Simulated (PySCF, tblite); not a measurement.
# C2H6S2: changes of charge

What do calculations give for the changes of charge of C2H6S2 (`CSSC`)?

Programs: tblite 0.8.0 and PySCF 2.14.0, with routines of our own; each step states its level. All values are computed. Atoms count from 0.

## Step 1: The starting structure

10 atoms, charge 0, multiplicity 1; geometry from: start built from the parent or by distance geometry.

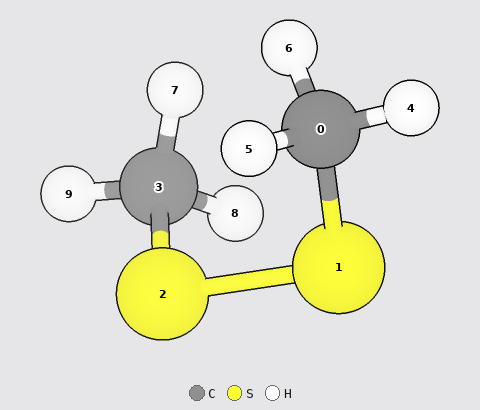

The starting geometry (carbon grey, sulfur yellow, hydrogen white).

## Step 2: Geometry optimisation with GFN2-xTB

Job settings and geometry (Å):

```
{"job": {"kind": "relax", "xc": "GFN2-xTB", "basis": "xTB"}, "charge": 0, "multiplicity": 1}
C      1.847500    -0.052000    -0.223500
S      0.871900     0.258900     1.271600
S     -0.736300     1.263300     0.581500
C     -1.844500    -0.065800     0.042000
H      2.747000    -0.584500     0.048900
H      2.094700     0.898800    -0.700500
H      1.260900    -0.655800    -0.929200
H     -1.362200    -0.665300    -0.721700
H     -2.081400    -0.727300     0.912200
H     -2.779800     0.339100    -0.326400
```

Started as:

```console
$ OMP_NUM_THREADS=1 python redox_run.py task.json out
```

The driver reads the jobs from task.json and runs them one after another.

What it wrote:

```text
step      E/eV     max force
  0    -376.49035    1.375
  1    -376.52300    0.318
  2    -376.52689    0.194
  3    -376.52915    0.147
  4    -376.53133    0.117
  5    -376.53262    0.096
  6    -376.53327    0.066
  7    -376.53362    0.059
  8    -376.53392    0.053
  9    -376.53417    0.062
 10    -376.53435    0.041
 11    -376.53445    0.023
 12    -376.53451    0.027
 13    -376.53458    0.030
 14    -376.53469    0.042
 15    -376.53488    0.050
 16    -376.53510    0.046
 17    -376.53530    0.038
 18    -376.53547    0.046
 19    -376.53563    0.040
 20    -376.53580    0.039
 21    -376.53593    0.033
 22    -376.53602    0.025
 23    -376.53610    0.027
 24    -376.53621    0.035
 25    -376.53639    0.047
 26    -376.53661    0.050
 27    -376.53682    0.039
 28    -376.53701    0.037
 29    -376.53718    0.033
 30    -376.53733    0.034
 31    -376.53743    0.027
 32    -376.53746    0.013
 33    -376.53747    0.006
```

Relaxation path: (not every step is listed)

```csv
step,energy from step 0 (eV),largest force (eV/Å)
0,0.0000,1.3753
1,-0.0327,0.3180
2,-0.0365,0.1938
3,-0.0388,0.1473
4,-0.0410,0.1172
5,-0.0423,0.0963
6,-0.0429,0.0657
7,-0.0433,0.0588
8,-0.0436,0.0533
10,-0.0440,0.0413
12,-0.0442,0.0269
14,-0.0443,0.0419
16,-0.0448,0.0462
18,-0.0451,0.0456
20,-0.0455,0.0385
22,-0.0457,0.0249
24,-0.0459,0.0351
26,-0.0463,0.0502
28,-0.0467,0.0367
29,-0.0468,0.0333
30,-0.0470,0.0337
31,-0.0471,0.0273
32,-0.0471,0.0128
33,-0.0471,0.0062
```

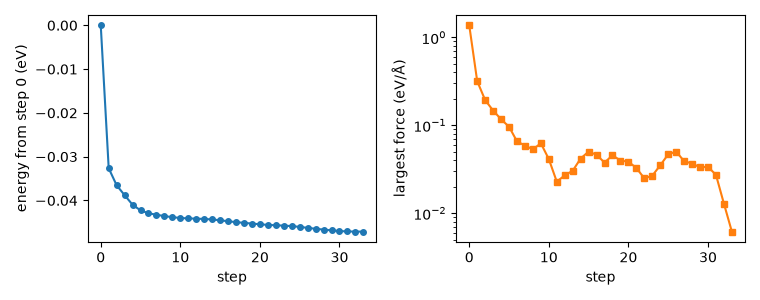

Energy and largest force along the relaxation.

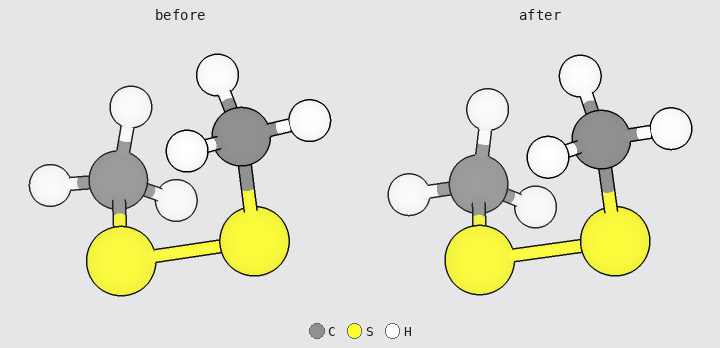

Before and after, at one scale.

Close pairs (by a distance rule), those that changed most:

```csv
bond,before (Å),after (Å),change (Å)
C3–H8,1.118,1.085,-0.033
C0–S1,1.812,1.826,+0.014
S2–C3,1.813,1.826,+0.013
C0–H6,1.098,1.086,-0.013
S1–S2,2.018,2.027,+0.010
C0–H5,1.092,1.085,-0.007
C0–H4,1.080,1.084,+0.004
C3–H7,1.084,1.086,+0.001
```

The final coordinates are the input of the step that follows.

## Step 3: Harmonic vibrations with GFN2-xTB

Job settings and geometry (Å):

```
{"job": {"kind": "ir", "xc": "GFN2-xTB", "basis": "xTB"}, "charge": 0, "multiplicity": 1}
C      1.883134    -0.044010    -0.243251
S      0.852883     0.200900     1.244335
S     -0.728346     1.238003     0.513472
C     -1.891592    -0.094599     0.060975
H      2.785909    -0.541312     0.093861
H      2.121493     0.922017    -0.675990
H      1.355853    -0.668408    -0.957879
H     -1.468598    -0.695809    -0.737852
H     -2.095488    -0.702281     0.936420
H     -2.797484     0.394807    -0.279146
```

What it wrote:

```text
mode    cm-1     km/mol
  1      85.8      1.82
  2     109.6      0.68
  3     113.9      0.43
  4     211.8      1.43
  5     233.1      1.65
  6     509.8      1.83
  7     698.1      8.21
  8     703.8     31.56
  9     931.2     23.78
 10     932.7      3.65
 11     933.0      5.98
 12     940.9      0.55
 13    1306.5      0.54
 14    1307.8      0.51
 15    1442.3     12.53
 16    1442.7      0.01
 17    1446.9      7.90
 18    1447.3      7.38
 19    3033.8      2.23
 20    3035.4      7.24
 21    3046.5      5.50
 22    3046.9      4.80
 23    3065.2      0.85
 24    3065.7      3.07
ZPE 197.927  H(298)-E 218.129  G(298)-E 119.103 kJ/mol  S 332.13 J/(mol K)
```

Hardware: 1 thread of Arm Neoverse V1, shared host.

Which atoms move in the most intense modes:

```csv
cm⁻¹,km/mol,atoms
698,8.2,"C0 31 %, C3 28 %, S1 16 %, S2 15 %"
704,31.6,"C3 31 %, C0 28 %, S2 16 %, S1 15 %"
931,23.8,"H9 27 %, H7 19 %, H4 15 %, H6 13 %"
933,6.0,"H4 32 %, H5 22 %, C0 12 %"
1442,12.5,"H4 25 %, H9 22 %, H8 18 %, H5 17 %"
1447,7.9,"H4 26 %, H9 23 %, H6 21 %, H7 10 %"
1447,7.4,"H7 30 %, H6 21 %, H5 16 %, H8 12 %"
3035,7.2,"H7 52 %, H6 31 %"
```

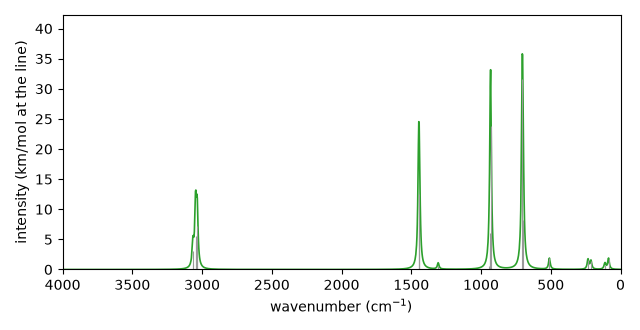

The infrared spectrum from these modes, unscaled. Lines are broadened to a width of 14 cm⁻¹ (Lorentzian).

## Step 4: Geometry optimisation at PBE0-D3(BJ)/def2-SVP

The job, as its differences from that of step 3:

```diff
@@ -1,2 +1,2 @@
-{"job": {"kind": "ir", "xc": "GFN2-xTB", "basis": "xTB"}, "charge": 0, "multiplicity": 1}
+{"job": {"xc": "PBE0", "basis": "def2-SVP", "d3": "d3bj", "grid": 1, "kind": "geom"}, "charge": 0, "multiplicity": 1}
 C      1.883134    -0.044010    -0.243251
```

What it wrote:

```text
step   0  E = -875.52660285  max force = 0.012668
step   1  E = -875.52800691  max force = 0.001535
step   2  E = -875.52803337  max force = 0.000177
step   3  E = -875.52803526  max force = 0.000217
optimisation converged
```

Wall time 10 s (1 thread of Arm Neoverse V1, shared host).

Along the way:

```csv
step,energy from step 0 (eV),largest force component (eV/Å)
0,0.0000,0.6514
1,-0.0382,0.0789
2,-0.0389,0.0091
3,-0.0390,0.0112
```

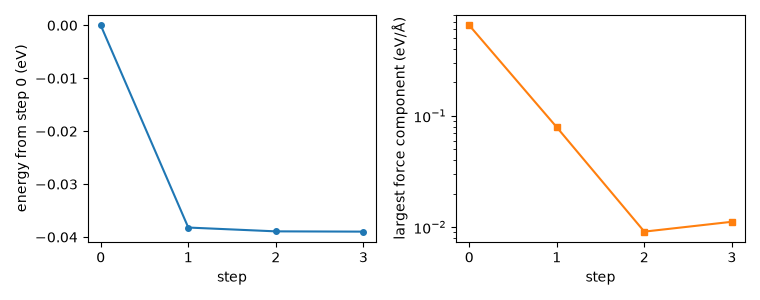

Energy and largest force along the relaxation.

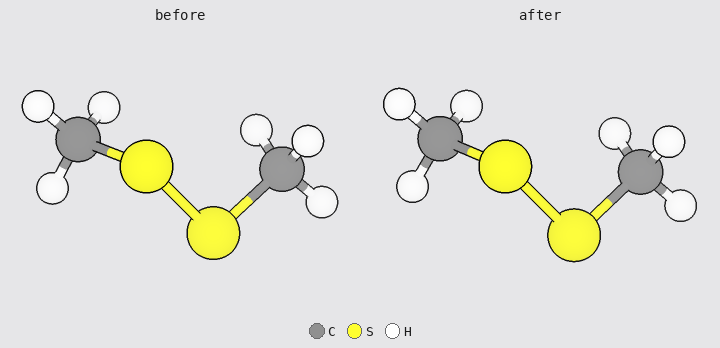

The geometry before (left) and after (right).

Close pairs (by a distance rule), those that changed most:

```csv
bond,before (Å),after (Å),change (Å)
S1–S2,2.027,2.057,+0.030
C3–H9,1.084,1.101,+0.016
C0–H4,1.084,1.101,+0.016
C0–S1,1.826,1.812,-0.014
C3–H7,1.086,1.099,+0.014
S2–C3,1.826,1.812,-0.014
C0–H6,1.086,1.099,+0.013
C0–H5,1.085,1.098,+0.013
```

The end geometry stands in the next job.

```csv
at the end point,value
point group (found at 0.08 Å tolerance),C2
"rotational constants (GHz, main isotopes)","8.162, 2.761, 2.547"
dipole moment (D),2.08
```

## Step 5: Harmonic vibrations (C₂H₆S₂): PBE0-D3(BJ)/def2-SVP

Job settings and geometry (Å):

```
{"job": {"xc": "PBE0", "basis": "def2-SVP", "d3": "d3bj", "grid": 2, "kind": "hessian"}, "charge": 0, "multiplicity": 1}
C      1.861980    -0.049630    -0.197882
S      0.861460     0.261363     1.281027
S     -0.760352     1.267634     0.513983
C     -1.866593    -0.083542     0.029202
H      2.772848    -0.561193     0.148817
H      2.140262     0.893788    -0.686668
H      1.337364    -0.703487    -0.908673
H     -1.435664    -0.687526    -0.781728
H     -2.104569    -0.721602     0.890932
H     -2.789347     0.393123    -0.335259
```

What it wrote:

```text
coarse grid: 9144 points
cycle   1  E = -875.4341743258  dE =  1.500e-01  |g| = 1.949e-01  |ddm| = 3.141e+00
cycle   2  E = -875.4393512017  dE = -5.177e-03  |g| = 1.606e-01  |ddm| = 4.651e-01
cycle   3  E = -875.4457056545  dE = -6.354e-03  |g| = 3.708e-02  |ddm| = 1.650e-01
cycle   4  E = -875.4460791495  dE = -3.735e-04  |g| = 9.354e-03  |ddm| = 6.078e-02
cycle   5  E = -875.4461062141  dE = -2.706e-05  |g| = 1.750e-03  |ddm| = 1.823e-02
cycle   6  E = -875.4461071379  dE = -9.238e-07  |g| = 2.796e-04  |ddm| = 2.780e-03
final grid: 78144 points
cycle   7  E = -875.5280013656  dE = -1.119e-05  |g| = 7.657e-03  |ddm| = 2.477e-02
cycle   8  E = -875.5279908215  dE =  1.054e-05  |g| = 9.807e-03  |ddm| = 1.710e-02
cycle   9  E = -875.5280166899  dE = -2.587e-05  |g| = 4.855e-04  |ddm| = 1.003e-02
cycle  10  E = -875.5280167623  dE = -7.239e-08  |g| = 4.590e-05  |ddm| = 7.769e-04
cycle  11  E = -875.5280167629  dE = -6.389e-10  |g| = 1.033e-05  |ddm| = 9.600e-05
cycle  12  E = -875.5280167629  dE = -3.047e-11  |g| = 2.758e-06  |ddm| = 1.581e-05
converged SCF energy = -875.5280167629

mode    cm-1
  1     103.1
  2     149.8
  3     159.3
  4     237.8
  5     269.5
  6     511.9
  7     717.8
  8     718.0
  9     955.8
 10     959.4
 11     965.5
 12     966.4
 13    1317.6
 14    1325.5
 15    1428.8
 16    1434.5
 17    1447.0
 18    1451.1
 19    3059.7
 20    3061.1
 21    3174.4
 22    3174.7
 23    3187.9
 24    3188.3
ZPE 203.154  H(298)-E 222.540  G(298)-E 125.498 kJ/mol  S 325.48 J/(mol K)
```

Wall time 87 s (1 thread of Arm Neoverse V1, shared host); peak memory 1.4 GiB.

Zero-point energy 203.15 kJ/mol (xTB gave 197.93).

## Step 6: Single point (C2H6S2): wB97X-D3(BJ)/ma-def2-TZVP

Geometry: PBE0-D3(BJ)/def2-SVP.

The job, as its differences from that of step 5:

```diff
@@ -1,2 +1,2 @@
-{"job": {"xc": "PBE0", "basis": "def2-SVP", "d3": "d3bj", "grid": 2, "kind": "hessian"}, "charge": 0, "multiplicity": 1}
+{"job": {"kind": "sp", "xc": "wB97X", "basis": "ma-def2-TZVP", "d3": "d3bj", "grid": 2}, "charge": 0, "multiplicity": 1}
 C      1.861980    -0.049630    -0.197882
```

What it wrote:

```text
coarse grid: 9144 points
cycle   1  E = -876.3231905771  dE =  2.239e-01  |g| = 2.410e-01  |ddm| = 2.186e+00
cycle   2  E = -876.3404855772  dE = -1.730e-02  |g| = 1.188e-01  |ddm| = 3.463e-01
cycle   3  E = -876.3437793121  dE = -3.294e-03  |g| = 3.926e-02  |ddm| = 1.184e-01
cycle   4  E = -876.3442439563  dE = -4.646e-04  |g| = 9.706e-03  |ddm| = 4.278e-02
cycle   5  E = -876.3442815465  dE = -3.759e-05  |g| = 2.531e-03  |ddm| = 1.988e-02
cycle   6  E = -876.3442845201  dE = -2.974e-06  |g| = 8.376e-04  |ddm| = 6.228e-03
final grid: 78144 points
cycle   7  E = -876.3447129607  dE = -2.530e-05  |g| = 3.276e-03  |ddm| = 2.127e-02
cycle   8  E = -876.3447139752  dE = -1.015e-06  |g| = 2.623e-03  |ddm| = 3.535e-03
cycle   9  E = -876.3447154645  dE = -1.489e-06  |g| = 1.812e-04  |ddm| = 1.780e-03
cycle  10  E = -876.3447154785  dE = -1.406e-08  |g| = 8.184e-05  |ddm| = 3.558e-04
cycle  11  E = -876.3447154809  dE = -2.381e-09  |g| = 1.703e-05  |ddm| = 1.514e-04
converged SCF energy = -876.3447154809
```

It took 6.5 s on 1 thread of Arm Neoverse V1, shared host; peak memory 0.64 GiB.

## Step 7: Single point (C2H6S2+ (doublet)): wB97X-D3(BJ)/ma-def2-TZVP

Geometry: PBE0-D3(BJ)/def2-SVP, that of another charge or spin state.

The job, as its differences from that of step 6:

```diff
@@ -1,2 +1,2 @@
-{"job": {"kind": "sp", "xc": "wB97X", "basis": "ma-def2-TZVP", "d3": "d3bj", "grid": 2}, "charge": 0, "multiplicity": 1}
+{"job": {"kind": "sp", "xc": "wB97X", "basis": "ma-def2-TZVP", "d3": "d3bj", "grid": 2}, "charge": 1, "multiplicity": 2}
 C      1.861980    -0.049630    -0.197882
```

What it wrote:

```text
final grid: 78144 points
cycle   1  E = -876.0120438536  dE = -8.199e-10  |g| = 1.064e-05  |ddm| = 3.412e-05
converged SCF energy = -876.0120438536
```

It took 30 s on 1 thread of Arm Neoverse V1, shared host; peak memory 0.74 GiB.

## Step 8: Geometry optimisation with GFN2-xTB

This step treats C2H6S2+ (doublet), labelled `CS[S+]C` (the label fixes atoms and charge, not where charge and spin sit).

Job settings and geometry (Å):

```
{"job": {"kind": "relax", "xc": "GFN2-xTB", "basis": "xTB"}, "charge": 1, "multiplicity": 2}
C      1.878200    -0.055700    -0.203200
S      0.850700     0.270000     1.258000
S     -0.742900     1.260000     0.517200
C     -1.869100    -0.068900     0.008600
H      2.769600    -0.565000     0.160200
H      2.129300     0.892100    -0.695400
H      1.337800    -0.697700    -0.919700
H     -1.424200    -0.678500    -0.776700
H     -2.095600    -0.728400     0.889700
H     -2.798700     0.390400    -0.330000
```

What it wrote:

```text
step      E/eV     max force
  0    -363.32025    0.979
  1    -363.35473    0.495
  2    -363.36726    0.374
  3    -363.37659    0.433
  4    -363.39278    0.818
  5    -363.40749    0.723
  6    -363.46278    0.385
  7    -363.46982    0.304
  8    -363.48793    0.413
  9    -363.50167    0.514
 10    -363.54143    0.553
 11    -363.56851    0.379
 12    -363.58227    0.375
 13    -363.60001    0.394
 14    -363.61451    0.467
 15    -363.62620    0.323
 16    -363.63190    0.217
 17    -363.63542    0.195
 18    -363.63863    0.295
 19    -363.64277    0.312
 20    -363.64851    0.262
 21    -363.65644    0.218
 22    -363.66254    0.216
 23    -363.66752    0.291
 24    -363.67260    0.274
 25    -363.67708    0.136
 26    -363.68082    0.071
 27    -363.68129    0.076
 28    -363.68166    0.067
 29    -363.68236    0.081
 30    -363.68302    0.073
 31    -363.68369    0.080
 32    -363.68449    0.103
 33    -363.68615    0.138
 34    -363.68934    0.226
 35    -363.69405    0.329
 36    -363.70411    0.470
 37    -363.71332    0.316
 38    -363.71823    0.362
 39    -363.72135    0.223
 40    -363.72681    0.177
 41    -363.73192    0.125
 42    -363.73567    0.138
 43    -363.74003    0.179
 44    -363.74266    0.200
 45    -363.74762    0.191
 46    -363.75244    0.218
 47    -363.75853    0.207
 48    -363.76346    0.262
 49    -363.76706    0.230
 50    -363.77288    0.169
 51    -363.77585    0.147
 52    -363.78102    0.170
 53    -363.78516    0.162
 54    -363.79023    0.193
 55    -363.79498    0.166
 56    -363.79810    0.134
 57    -363.79999    0.099
 58    -363.80127    0.111
 59    -363.80271    0.088
 60    -363.80346    0.113
 61    -363.80396    0.049
 62    -363.80416    0.039
 63    -363.80450    0.050
 64    -363.80481    0.060
 65    -363.80514    0.053
 66    -363.80535    0.040
 67    -363.80554    0.042
 68    -363.80572    0.039
 69    -363.80584    0.040
 70    -363.80592    0.023
 71    -363.80597    0.015
 72    -363.80601    0.012
 73    -363.80604    0.009
```

Along the way: (not every step is listed)

```csv
step,energy from step 0 (eV),largest force (eV/Å)
0,0.0000,0.9793
1,-0.0345,0.4951
2,-0.0470,0.3744
3,-0.0563,0.4328
4,-0.0725,0.8179
5,-0.0872,0.7235
6,-0.1425,0.3853
7,-0.1496,0.3036
8,-0.1677,0.4127
14,-0.2943,0.4674
20,-0.3283,0.2616
26,-0.3606,0.0712
32,-0.3642,0.1026
38,-0.3980,0.3617
44,-0.4224,0.2003
50,-0.4526,0.1691
56,-0.4778,0.1335
62,-0.4839,0.0390
68,-0.4855,0.0392
69,-0.4856,0.0402
70,-0.4857,0.0234
71,-0.4857,0.0154
72,-0.4858,0.0120
73,-0.4858,0.0088
```

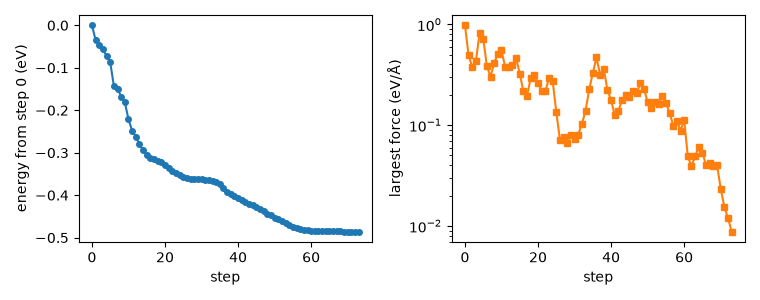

Energy and force, step by step.

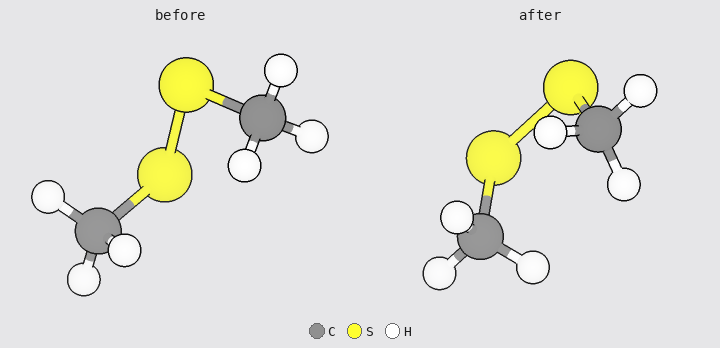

Before and after, at one scale.

Close pairs (by a distance rule), those that changed most:

```csv
bond,before (Å),after (Å),change (Å)
C3–H8,1.124,1.087,-0.037
C0–H6,1.103,1.087,-0.017
S1–S2,2.017,2.030,+0.013
C0–S1,1.816,1.803,-0.012
S2–C3,1.815,1.804,-0.011
C0–H5,1.097,1.087,-0.010
C3–H9,1.091,1.088,-0.003
C3–H7,1.089,1.087,-0.002
```

The final coordinates are the input of the step that follows.

## Step 9: Vibrational analysis with GFN2-xTB

Job settings and geometry (Å):

```
{"job": {"kind": "ir", "xc": "GFN2-xTB", "basis": "xTB"}, "charge": 1, "multiplicity": 2}
C      1.536450    -0.261524    -0.058333
S      1.074066     0.910557     1.231889
S     -0.941801     1.135087     1.147475
C     -1.541224     0.075291    -0.183452
H      2.615908    -0.367652     0.024885
H      1.291760     0.127023    -1.043356
H      1.069381    -1.228920     0.105966
H     -1.143746     0.395000    -1.143299
H     -1.303444    -0.967250     0.011730
H     -2.622195     0.200626    -0.184810
```

What it wrote:

```text
mode    cm-1     km/mol
  1      57.1      0.00
  2     128.6      0.00
  3     197.2      0.12
  4     211.9      0.40
  5     270.0      0.01
  6     514.8      0.35
  7     720.7     22.96
  8     721.5     30.98
  9     895.6      2.26
 10     898.7      0.23
 11     923.0      6.50
 12     926.4     20.77
 13    1300.5      6.49
 14    1315.4     17.87
 15    1372.5     15.70
 16    1395.2      0.08
 17    1395.9      0.17
 18    1414.0     63.45
 19    3026.5     10.19
 20    3030.8     20.65
 21    3037.1      6.83
 22    3039.3      1.62
 23    3041.2     33.77
 24    3044.8     24.49
ZPE 196.658  H(298)-E 216.419  G(298)-E 117.030 kJ/mol  S 333.35 J/(mol K)
```

Hardware: 1 thread of Arm Neoverse V1, shared host.

The strongest bands and the atoms that carry them (share of the mass-weighted mode):

```csv
cm⁻¹,km/mol,atoms
721,23.0,"C3 54 %, S2 30 %"
722,31.0,"C0 53 %, S1 30 %"
926,20.8,"H9 28 %, H4 14 %, H8 12 %, H7 11 %"
1315,17.9,"H5 15 %, H6 15 %, H7 15 %, H8 15 %"
1414,63.5,"H9 27 %, H4 25 %, H8 11 %, H6 11 %"
3031,20.6,"H6 38 %, H5 38 %, H8 11 %"
3041,33.8,H9 91 %
3045,24.5,H4 92 %
```

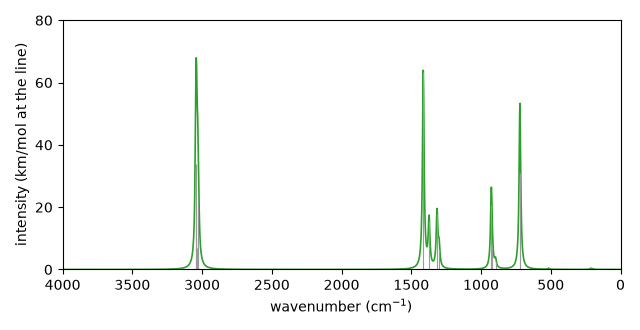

The infrared spectrum from these modes, unscaled. Lines are broadened to a width of 14 cm⁻¹ (Lorentzian).

(Continued in part 2 of 2.)
